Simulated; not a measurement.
# Molecular dynamics, with input and output: SiHCl2F (part 1 of 3)

The run: molecular dynamics of SiHCl2F. Method and program: RKS PBE0-D4/cc-pVDZ.

It belongs to a series of runs on one base structure; here: dynamics from the highest image of the converged band. Figures and captions count atoms from 1; the log counts them from 0 in places.

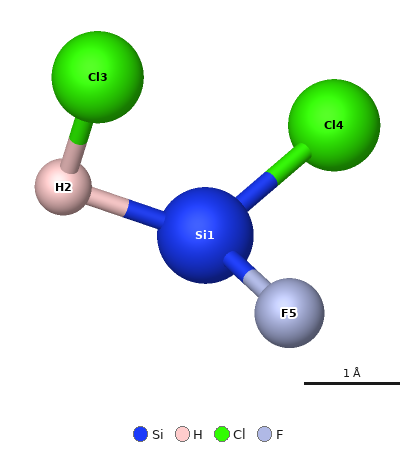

**Figure 1.** The input geometry (ball-and-stick view, seen at a tilt; atoms are numbered from 1 in the order of the input).

### Input
```yaml
crystal:
  periodic: [false, false, false]
  atoms:
    - { symbol: Si, position_ang: [-0.373755, 0.015596, 0.351448] }
    - { symbol: H, position_ang: [0.837041, -0.03796, 1.444505] }
    - { symbol: Cl, position_ang: [2.112413, 0.053668, 0.472301] }
    - { symbol: Cl, position_ang: [-0.795351, 1.677938, -0.798818] }
    - { symbol: F, position_ang: [-0.605346, -1.268541, -0.637838] }
basis:
  gaussian: { orbitals: cc-pVDZ }
hamiltonian:
  xc: pbe0
  dispersion: d4
md:
  timestep: 0.5
  n_steps: 200
  ensemble: nve
  temperature: 300.0
  initial_velocities: maxwell_boltzmann
  seed: 11807
```

Launched with:
```bash
dft run input.yaml --threads 1 --pin off --max-ram 2048MiB --backend cpu --events-out ev --progress --plain --runs-dir out
```

### Output
```
Engine: dft, aarch64-unknown-linux-gnu
Functional definition: PBE0
  parameter a = 0.25
  parameter kappa = 0.804
  parameter beta = 0.06672455060314922
  exchange = (1 - a)*pbe_x(kappa = kappa, mu = beta*pi^2/3) + a*exact_x
  correlation = pbe_c(beta = beta)
812 factors; integrals over basis functions are off by at most 3.3e-4 eV
mean field evaluation 1: about -35641.7935 eV, gradient 3.0e1 eV
mean field evaluation 2: about -35638.6596 eV, gradient 5.2e1 eV
mean field evaluation 4: about -35643.5329 eV, gradient 1.1e0 eV
mean field evaluation 8: about -35643.5554 eV, gradient 4.3e-2 eV
mean field -35643.55542759 eV, -1309.8765018944 hartree, gradient 8.9e-5 eV, S^2 0.000000; 0 other end points of the search recorded, 0 dependent functions left out
the calculation of the forces begins
reference -35643.55544841 eV, -1309.8765026595 hartree; 29, 29 occupied and 44, 44 virtual orbitals, 812 factors
md step     0: t =     0.00 fs  T =   300.0 K  F+E_penalty+E_count = -35643.67641003 eV  E_kin = 0.116334 eV  conserved = -35643.56007603 eV  (25 SCF iters)
these checks for a lower state are left out or cut short: starts, cluster_reference, orbital_swaps, neighbouring_geometries, increment
812 factors; integrals over basis functions are off by at most 3.3e-4 eV
mean field evaluation 16: about -35643.5352 eV, gradient 2.8e-1 eV
mean field -35643.55499399 eV, -1309.8764859600 hartree, gradient 2.3e-5 eV, S^2 0.000000; 0 other end points of the search recorded, 0 dependent functions left out
the calculation of the forces begins
reference -35643.55501482 eV, -1309.8764867253 hartree; 29, 29 occupied and 44, 44 virtual orbitals, 812 factors
md step     1: t =     0.50 fs  T =   299.0 K  F+E_penalty+E_count = -35643.67602515 eV  E_kin = 0.115949 eV  conserved = -35643.56007573 eV  (24 SCF iters)
[... from here on the SCF iterations and repeated set-up lines of each step are left out, up to the last step ...]
md step     2: t =     1.00 fs  T =   296.6 K  F+E_penalty+E_count = -35643.67507488 eV  E_kin = 0.115001 eV  conserved = -35643.56007433 eV  (24 SCF iters)
md step     3: t =     1.50 fs  T =   292.7 K  F+E_penalty+E_count = -35643.67358261 eV  E_kin = 0.113511 eV  conserved = -35643.56007200 eV  (24 SCF iters)
md step     4: t =     2.00 fs  T =   287.6 K  F+E_penalty+E_count = -35643.67158587 eV  E_kin = 0.111517 eV  conserved = -35643.56006897 eV  (23 SCF iters)
md step     5: t =     2.50 fs  T =   281.3 K  F+E_penalty+E_count = -35643.66913498 eV  E_kin = 0.109070 eV  conserved = -35643.56006507 eV  (23 SCF iters)
md step     6: t =     3.00 fs  T =   273.9 K  F+E_penalty+E_count = -35643.66629258 eV  E_kin = 0.106232 eV  conserved = -35643.56006051 eV  (24 SCF iters)
md step     7: t =     3.50 fs  T =   265.8 K  F+E_penalty+E_count = -35643.66313169 eV  E_kin = 0.103076 eV  conserved = -35643.56005538 eV  (24 SCF iters)
md step     8: t =     4.00 fs  T =   257.1 K  F+E_penalty+E_count = -35643.65973457 eV  E_kin = 0.099685 eV  conserved = -35643.56004997 eV  (23 SCF iters)
md step     9: t =     4.50 fs  T =   247.9 K  F+E_penalty+E_count = -35643.65619033 eV  E_kin = 0.096146 eV  conserved = -35643.56004385 eV  (24 SCF iters)
md step    10: t =     5.00 fs  T =   238.7 K  F+E_penalty+E_count = -35643.65259535 eV  E_kin = 0.092558 eV  conserved = -35643.56003750 eV  (24 SCF iters)
md step    11: t =     5.50 fs  T =   229.6 K  F+E_penalty+E_count = -35643.64905089 eV  E_kin = 0.089020 eV  conserved = -35643.56003084 eV  (24 SCF iters)
md step    12: t =     6.00 fs  T =   220.8 K  F+E_penalty+E_count = -35643.64566319 eV  E_kin = 0.085639 eV  conserved = -35643.56002386 eV  (24 SCF iters)
md step    13: t =     6.50 fs  T =   212.8 K  F+E_penalty+E_count = -35643.64254328 eV  E_kin = 0.082527 eV  conserved = -35643.56001655 eV  (25 SCF iters)
md step    14: t =     7.00 fs  T =   205.8 K  F+E_penalty+E_count = -35643.63980748 eV  E_kin = 0.079799 eV  conserved = -35643.56000883 eV  (24 SCF iters)
md step    15: t =     7.50 fs  T =   200.1 K  F+E_penalty+E_count = -35643.63757859 eV  E_kin = 0.077578 eV  conserved = -35643.56000059 eV  (24 SCF iters)
md step    16: t =     8.00 fs  T =   196.0 K  F+E_penalty+E_count = -35643.63598769 eV  E_kin = 0.075996 eV  conserved = -35643.55999163 eV  (24 SCF iters)
md step    17: t =     8.50 fs  T =   193.9 K  F+E_penalty+E_count = -35643.63517686 eV  E_kin = 0.075195 eV  conserved = -35643.55998169 eV  (24 SCF iters)
md step    18: t =     9.00 fs  T =   194.3 K  F+E_penalty+E_count = -35643.63530297 eV  E_kin = 0.075332 eV  conserved = -35643.55997067 eV  (24 SCF iters)
md step    19: t =     9.50 fs  T =   197.5 K  F+E_penalty+E_count = -35643.63654149 eV  E_kin = 0.076584 eV  conserved = -35643.55995793 eV  (25 SCF iters)
md step    20: t =    10.00 fs  T =   204.1 K  F+E_penalty+E_count = -35643.63909337 eV  E_kin = 0.079150 eV  conserved = -35643.55994344 eV  (27 SCF iters)
md step    21: t =    10.50 fs  T =   214.7 K  F+E_penalty+E_count = -35643.64319047 eV  E_kin = 0.083264 eV  conserved = -35643.55992654 eV  (25 SCF iters)
md step    22: t =    11.00 fs  T =   230.0 K  F+E_penalty+E_count = -35643.64910472 eV  E_kin = 0.089198 eV  conserved = -35643.55990684 eV  (25 SCF iters)
md step    23: t =    11.50 fs  T =   250.8 K  F+E_penalty+E_count = -35643.65715656 eV  E_kin = 0.097273 eV  conserved = -35643.55988331 eV  (25 SCF iters)
md step    24: t =    12.00 fs  T =   278.2 K  F+E_penalty+E_count = -35643.66772686 eV  E_kin = 0.107871 eV  conserved = -35643.55985554 eV  (30 SCF iters)
md step    25: t =    12.50 fs  T =   313.2 K  F+E_penalty+E_count = -35643.68126750 eV  E_kin = 0.121445 eV  conserved = -35643.55982250 eV  (31 SCF iters)
md step    26: t =    13.00 fs  T =   357.2 K  F+E_penalty+E_count = -35643.69831527 eV  E_kin = 0.138531 eV  conserved = -35643.55978383 eV  (31 SCF iters)
md step    27: t =    13.50 fs  T =   412.0 K  F+E_penalty+E_count = -35643.71950331 eV  E_kin = 0.159765 eV  conserved = -35643.55973875 eV  (30 SCF iters)
md step    28: t =    14.00 fs  T =   479.4 K  F+E_penalty+E_count = -35643.74557336 eV  E_kin = 0.185887 eV  conserved = -35643.55968685 eV  (30 SCF iters)
md step    29: t =    14.50 fs  T =   561.5 K  F+E_penalty+E_count = -35643.77738446 eV  E_kin = 0.217756 eV  conserved = -35643.55962808 eV  (30 SCF iters)
md step    30: t =    15.00 fs  T =   661.1 K  F+E_penalty+E_count = -35643.81591637 eV  E_kin = 0.256353 eV  conserved = -35643.55956301 eV  (30 SCF iters, 3 dispersion substeps)
md step    31: t =    15.50 fs  T =   780.8 K  F+E_penalty+E_count = -35643.86226388 eV  E_kin = 0.302771 eV  conserved = -35643.55949333 eV  (30 SCF iters, 3 dispersion substeps)
md step    32: t =    16.00 fs  T =   923.7 K  F+E_penalty+E_count = -35643.91761556 eV  E_kin = 0.358194 eV  conserved = -35643.55942200 eV  (30 SCF iters, 3 dispersion substeps)
md step    33: t =    16.50 fs  T =  1093.0 K  F+E_penalty+E_count = -35643.98321059 eV  E_kin = 0.423856 eV  conserved = -35643.55935462 eV  (29 SCF iters, 3 dispersion substeps)
md step    34: t =    17.00 fs  T =  1291.9 K  F+E_penalty+E_count = -35644.06026050 eV  E_kin = 0.500961 eV  conserved = -35643.55929991 eV  (29 SCF iters, 3 dispersion substeps)
md step    35: t =    17.50 fs  T =  1522.9 K  F+E_penalty+E_count = -35644.14982793 eV  E_kin = 0.590558 eV  conserved = -35643.55927018 eV  (30 SCF iters, 3 dispersion substeps)
md step    36: t =    18.00 fs  T =  1788.1 K  F+E_penalty+E_count = -35644.25265547 eV  E_kin = 0.693374 eV  conserved = -35643.55928164 eV  (29 SCF iters, 3 dispersion substeps)
md step    37: t =    18.50 fs  T =  2087.8 K  F+E_penalty+E_count = -35644.36894373 eV  E_kin = 0.809590 eV  conserved = -35643.55935362 eV  (30 SCF iters, 3 dispersion substeps)
md step    38: t =    19.00 fs  T =  2420.4 K  F+E_penalty+E_count = -35644.49809499 eV  E_kin = 0.938590 eV  conserved = -35643.55950471 eV  (29 SCF iters, 3 dispersion substeps)
md step    39: t =    19.50 fs  T =  2781.8 K  F+E_penalty+E_count = -35644.63847096 eV  E_kin = 1.078724 eV  conserved = -35643.55974708 eV  (27 SCF iters, 3 dispersion substeps)
md step    40: t =    20.00 fs  T =  3164.6 K  F+E_penalty+E_count = -35644.78724042 eV  E_kin = 1.227159 eV  conserved = -35643.56008093 eV  (28 SCF iters, 3 dispersion substeps)
md step    41: t =    20.50 fs  T =  3558.5 K  F+E_penalty+E_count = -35644.94039142 eV  E_kin = 1.379901 eV  conserved = -35643.56049077 eV  (29 SCF iters, 3 dispersion substeps)
md step    42: t =    21.00 fs  T =  3950.7 K  F+E_penalty+E_count = -35645.09296060 eV  E_kin = 1.532019 eV  conserved = -35643.56094157 eV  (28 SCF iters, 3 dispersion substeps)
md step    43: t =    21.50 fs  T =  4327.5 K  F+E_penalty+E_count = -35645.23950579 eV  E_kin = 1.678119 eV  conserved = -35643.56138707 eV  (28 SCF iters, 3 dispersion substeps)
md step    44: t =    22.00 fs  T =  4675.2 K  F+E_penalty+E_count = -35645.37472300 eV  E_kin = 1.812941 eV  conserved = -35643.56178168 eV  (28 SCF iters, 3 dispersion substeps)
md step    45: t =    22.50 fs  T =  4982.1 K  F+E_penalty+E_count = -35645.49405541 eV  E_kin = 1.931968 eV  conserved = -35643.56208783 eV  (28 SCF iters, 3 dispersion substeps)
md step    46: t =    23.00 fs  T =  5239.8 K  F+E_penalty+E_count = -35645.59417136 eV  E_kin = 2.031884 eV  conserved = -35643.56228732 eV  (28 SCF iters, 3 dispersion substeps)
md step    47: t =    23.50 fs  T =  5443.3 K  F+E_penalty+E_count = -35645.67319726 eV  E_kin = 2.110819 eV  conserved = -35643.56237810 eV  (28 SCF iters, 3 dispersion substeps)
md step    48: t =    24.00 fs  T =  5591.7 K  F+E_penalty+E_count = -35645.73071765 eV  E_kin = 2.168346 eV  conserved = -35643.56237210 eV  (28 SCF iters, 3 dispersion substeps)
md step    49: t =    24.50 fs  T =  5687.0 K  F+E_penalty+E_count = -35645.76759276 eV  E_kin = 2.205302 eV  conserved = -35643.56229047 eV  (28 SCF iters, 3 dispersion substeps)
md step    50: t =    25.00 fs  T =  5733.9 K  F+E_penalty+E_count = -35645.78566620 eV  E_kin = 2.223510 eV  conserved = -35643.56215658 eV  (28 SCF iters, 3 dispersion substeps)
md step    51: t =    25.50 fs  T =  5738.9 K  F+E_penalty+E_count = -35645.78743524 eV  E_kin = 2.225442 eV  conserved = -35643.56199362 eV  (28 SCF iters, 3 dispersion substeps)
md step    52: t =    26.00 fs  T =  5709.2 K  F+E_penalty+E_count = -35645.77572018 eV  E_kin = 2.213898 eV  conserved = -35643.56182209 eV  (28 SCF iters, 3 dispersion substeps)
md step    53: t =    26.50 fs  T =  5651.9 K  F+E_penalty+E_count = -35645.75336587 eV  E_kin = 2.191709 eV  conserved = -35643.56165711 eV  (28 SCF iters, 3 dispersion substeps)
md step    54: t =    27.00 fs  T =  5574.0 K  F+E_penalty+E_count = -35645.72300767 eV  E_kin = 2.161500 eV  conserved = -35643.56150746 eV  (28 SCF iters, 3 dispersion substeps)
md step    55: t =    27.50 fs  T =  5481.3 K  F+E_penalty+E_count = -35645.68693500 eV  E_kin = 2.125557 eV  conserved = -35643.56137752 eV  (28 SCF iters, 3 dispersion substeps)
md step    56: t =    28.00 fs  T =  5378.8 K  F+E_penalty+E_count = -35645.64705733 eV  E_kin = 2.085790 eV  conserved = -35643.56126743 eV  (29 SCF iters, 3 dispersion substeps)
md step    57: t =    28.50 fs  T =  5270.4 K  F+E_penalty+E_count = -35645.60493836 eV  E_kin = 2.043760 eV  conserved = -35643.56117791 eV  (29 SCF iters, 3 dispersion substeps)
md step    58: t =    29.00 fs  T =  5159.4 K  F+E_penalty+E_count = -35645.56182322 eV  E_kin = 2.000714 eV  conserved = -35643.56110949 eV  (29 SCF iters, 3 dispersion substeps)
md step    59: t =    29.50 fs  T =  5048.2 K  F+E_penalty+E_count = -35645.51863987 eV  E_kin = 1.957577 eV  conserved = -35643.56106283 eV  (27 SCF iters, 3 dispersion substeps)
md step    60: t =    30.00 fs  T =  4938.2 K  F+E_penalty+E_count = -35645.47598583 eV  E_kin = 1.914949 eV  conserved = -35643.56103703 eV  (29 SCF iters, 3 dispersion substeps)
md step    61: t =    30.50 fs  T =  4830.3 K  F+E_penalty+E_count = -35645.43412467 eV  E_kin = 1.873092 eV  conserved = -35643.56103267 eV  (29 SCF iters, 3 dispersion substeps)
md step    62: t =    31.00 fs  T =  4724.2 K  F+E_penalty+E_count = -35645.39299051 eV  E_kin = 1.831941 eV  conserved = -35643.56104931 eV  (30 SCF iters, 3 dispersion substeps)
md step    63: t =    31.50 fs  T =  4618.9 K  F+E_penalty+E_count = -35645.35221229 eV  E_kin = 1.791126 eV  conserved = -35643.56108641 eV  (29 SCF iters, 3 dispersion substeps)
md step    64: t =    32.00 fs  T =  4512.9 K  F+E_penalty+E_count = -35645.31114299 eV  E_kin = 1.749999 eV  conserved = -35643.56114393 eV  (30 SCF iters, 3 dispersion substeps)
md step    65: t =    32.50 fs  T =  4403.6 K  F+E_penalty+E_count = -35645.26885646 eV  E_kin = 1.707632 eV  conserved = -35643.56122487 eV  (29 SCF iters, 3 dispersion substeps)
md step    66: t =    33.00 fs  T =  4287.8 K  F+E_penalty+E_count = -35645.22406851 eV  E_kin = 1.662735 eV  conserved = -35643.56133333 eV  (30 SCF iters, 3 dispersion substeps)
md step    67: t =    33.50 fs  T =  4161.0 K  F+E_penalty+E_count = -35645.17502957 eV  E_kin = 1.613559 eV  conserved = -35643.56147074 eV  (30 SCF iters, 3 dispersion substeps)
md step    68: t =    34.00 fs  T =  4017.4 K  F+E_penalty+E_count = -35645.11949971 eV  E_kin = 1.557865 eV  conserved = -35643.56163456 eV  (33 SCF iters, 3 dispersion substeps)
md step    69: t =    34.50 fs  T =  3850.2 K  F+E_penalty+E_count = -35645.05485911 eV  E_kin = 1.493043 eV  conserved = -35643.56181595 eV  (32 SCF iters, 3 dispersion substeps)
md step    70: t =    35.00 fs  T =  3652.4 K  F+E_penalty+E_count = -35644.97833420 eV  E_kin = 1.416336 eV  conserved = -35643.56199844 eV  (33 SCF iters, 3 dispersion substeps)
md step    71: t =    35.50 fs  T =  3417.3 K  F+E_penalty+E_count = -35644.88729889 eV  E_kin = 1.325144 eV  conserved = -35643.56215524 eV  (33 SCF iters, 3 dispersion substeps)
md step    72: t =    36.00 fs  T =  3139.5 K  F+E_penalty+E_count = -35644.77968102 eV  E_kin = 1.217440 eV  conserved = -35643.56224145 eV  (33 SCF iters, 3 dispersion substeps)
md step    73: t =    36.50 fs  T =  2817.1 K  F+E_penalty+E_count = -35644.65462577 eV  E_kin = 1.092433 eV  conserved = -35643.56219234 eV  (32 SCF iters, 3 dispersion substeps)
md step    74: t =    37.00 fs  T =  2453.9 K  F+E_penalty+E_count = -35644.51350436 eV  E_kin = 0.951573 eV  conserved = -35643.56193095 eV  (32 SCF iters, 3 dispersion substeps)
md step    75: t =    37.50 fs  T =  2062.3 K  F+E_penalty+E_count = -35644.36110971 eV  E_kin = 0.799717 eV  conserved = -35643.56139230 eV  (34 SCF iters, 3 dispersion substeps)
md step    76: t =    38.00 fs  T =  1666.0 K  F+E_penalty+E_count = -35644.20660351 eV  E_kin = 0.646037 eV  conserved = -35643.56056618 eV  (33 SCF iters, 3 dispersion substeps)
md step    77: t =    38.50 fs  T =  1299.7 K  F+E_penalty+E_count = -35644.06354921 eV  E_kin = 0.504003 eV  conserved = -35643.55954587 eV  (30 SCF iters, 3 dispersion substeps)
md step    78: t =    39.00 fs  T =  1005.2 K  F+E_penalty+E_count = -35643.94834200 eV  E_kin = 0.389798 eV  conserved = -35643.55854374 eV  (33 SCF iters, 3 dispersion substeps)
md step    79: t =    39.50 fs  T =   822.6 K  F+E_penalty+E_count = -35643.87684283 eV  E_kin = 0.318998 eV  conserved = -35643.55784526 eV  (25 SCF iters, 3 dispersion substeps)
md step    80: t =    40.00 fs  T =   779.6 K  F+E_penalty+E_count = -35643.85999972 eV  E_kin = 0.302311 eV  conserved = -35643.55768899 eV  (25 SCF iters, 3 dispersion substeps)
md step    81: t =    40.50 fs  T =   882.2 K  F+E_penalty+E_count = -35643.90024999 eV  E_kin = 0.342108 eV  conserved = -35643.55814224 eV  (26 SCF iters, 3 dispersion substeps)
md step    82: t =    41.00 fs  T =  1112.7 K  F+E_penalty+E_count = -35643.99054562 eV  E_kin = 0.431488 eV  conserved = -35643.55905772 eV  (33 SCF iters, 3 dispersion substeps)
md step    83: t =    41.50 fs  T =  1435.0 K  F+E_penalty+E_count = -35644.11659848 eV  E_kin = 0.556446 eV  conserved = -35643.56015288 eV  (34 SCF iters, 3 dispersion substeps)
md step    84: t =    42.00 fs  T =  1805.2 K  F+E_penalty+E_count = -35644.26118656 eV  E_kin = 0.700039 eV  conserved = -35643.56114708 eV  (32 SCF iters, 3 dispersion substeps)
md step    85: t =    42.50 fs  T =  2183.3 K  F+E_penalty+E_count = -35644.40848588 eV  E_kin = 0.846621 eV  conserved = -35643.56186449 eV  (32 SCF iters, 3 dispersion substeps)
md step    86: t =    43.00 fs  T =  2539.1 K  F+E_penalty+E_count = -35644.54685667 eV  E_kin = 0.984597 eV  conserved = -35643.56225929 eV  (31 SCF iters, 3 dispersion substeps)
md step    87: t =    43.50 fs  T =  2855.5 K  F+E_penalty+E_count = -35644.66966848 eV  E_kin = 1.107293 eV  conserved = -35643.56237511 eV  (31 SCF iters, 3 dispersion substeps)
md step    88: t =    44.00 fs  T =  3126.5 K  F+E_penalty+E_count = -35644.77469095 eV  E_kin = 1.212395 eV  conserved = -35643.56229631 eV  (31 SCF iters, 3 dispersion substeps)
md step    89: t =    44.50 fs  T =  3354.2 K  F+E_penalty+E_count = -35644.86280447 eV  E_kin = 1.300697 eV  conserved = -35643.56210776 eV  (31 SCF iters, 3 dispersion substeps)
md step    90: t =    45.00 fs  T =  3545.3 K  F+E_penalty+E_count = -35644.93667375 eV  E_kin = 1.374801 eV  conserved = -35643.56187317 eV  (31 SCF iters, 3 dispersion substeps)
```

Timing: the PBE0-D4/cc-pVDZ dynamics run behind this (5 atoms in its input) needed 10 min on one thread of Arm Neoverse V1, with a peak memory of 0.15 GiB. The host was shared, and the program was a development build.
